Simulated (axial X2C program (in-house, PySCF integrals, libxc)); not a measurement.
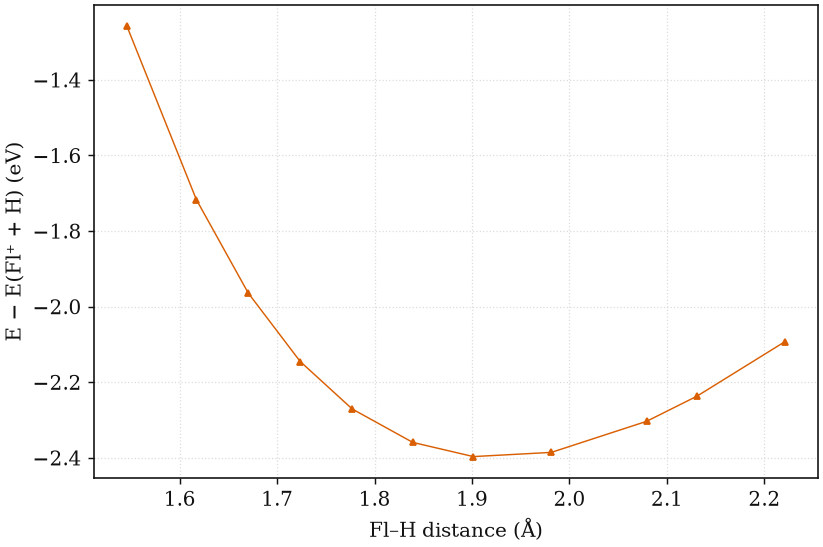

Fig. 1: Energy at 11 bond lengths, for one set of occupations held fixed; the line joins the points. A polynomial of degree 6 through 10 points gives rₑ = 1.926 Å, ωₑ = 1624 cm⁻¹, ωₑxₑ = 19 cm⁻¹ and Bₑ = 4.526 cm⁻¹. The minimum lies 2.40 eV below Fl⁺ + H, each computed as one determinant at the same level.

# Run report: FlH⁺, relativistic diatomic calculation

- system: FlH⁺, single determinant with M_S = 0 and |Λ| = 0.
- method: r2SCAN, spin-free X2C-1e, Fl dyall-cv3z, H dyall-v3z (cores contracted) (axial X2C program (in-house, PySCF integrals, libxc))

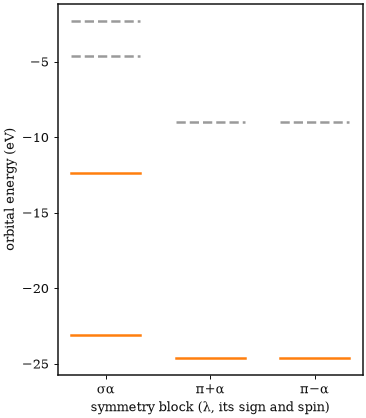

Fig. 2: Orbital energies near the frontier at 1.78 Å, filled (solid) and empty (dashed); a label such as π−α means λ = −1 and α spin, and the β levels equal the α ones. The highest filled orbital (σα; 47 % Fl p, 44 % H s) lies at −12.40 eV, the lowest empty one (π−α; 97 % Fl p, 3 % H p) at −9.02 eV.

These pictures come from the run below.

### Input
```
{"zs": [114, 1], "q": 1, "bas": ["dyall-cv3z", "dyall-v3z"], "levels": ["PBE0", "HF", "r2SCAN"], "cc": true, "r0": 1.75, "thr": -2.0, "nmax": 90, "npts": 10, "nst": 2, "ntry": 6}
```

The line is the task of a batch: nuclear charges, charge, bases, the levels to run, a first guess of the distance and further settings. This report covers r2SCAN without spin-orbit coupling. The log is that of the reference distance 1.777 Å.

The run was one of a batch that the task file lists, launched with:
```bash
python <driver script> task.json out
```

### Log
```
spin-free X2C-1e  r2SCAN
basis functions 199  fitting functions 1003  grid points 5071
iter        total energy     max residual
   1     -49364.289300651     6.61e-01
   2     -49364.294019591     6.77e-03
   3     -49364.293803836     8.84e-03
   4     -49364.294354022     1.88e-04
   5     -49364.294353940     2.40e-04
   6     -49364.294354627     2.60e-05
   7     -49364.294354645     4.52e-06
   8     -49364.294354645     6.62e-07
converged
one-electron -66256.99827477  Coulomb 17603.14285357  exact exchange 0.00000000  xc functional -744.38727449  nuclear repulsion 33.94834105
```

### The points of the curve

```tsv
R (Å)	E (hartree)	dipole (D; origin at the first atom, positive when the second is positive)	highest filled (eV)	lowest empty (eV)
1.546	−49364.257170	−0.04	−12.47	−9.06
1.617	−49364.273994	−0.27	−12.49	−9.04
1.670	−49364.283092	−0.44	−12.47	−9.03
1.724	−49364.289743	−0.60	−12.44	−9.02
1.777	−49364.294355	−0.75	−12.40	−9.02
1.839	−49364.297608	−0.93	−12.33	−9.02
1.901	−49364.298987	−1.09	−12.24	−9.02
1.981	−49364.298578	−1.28	−12.12	−9.04
2.079	−49364.295559	−1.50	−11.95	−9.05
2.131	−49364.293109	−1.60	−11.86	−9.06
2.221	−49364.287806	−1.76	−11.70	−9.09
```

### Key numbers

- outcome: converged
- bond length rₑ: 1.926 Å
- ωₑ: 1624 cm⁻¹
- energy at the minimum: −49364.29910 hartree
- depth below the fragments: 2.40 eV
- hardware: 1 thread of Arm Neoverse N1, 16 GiB of memory available, shared host
- wall time: 7.4 s
- peak memory: 0.9 GiB
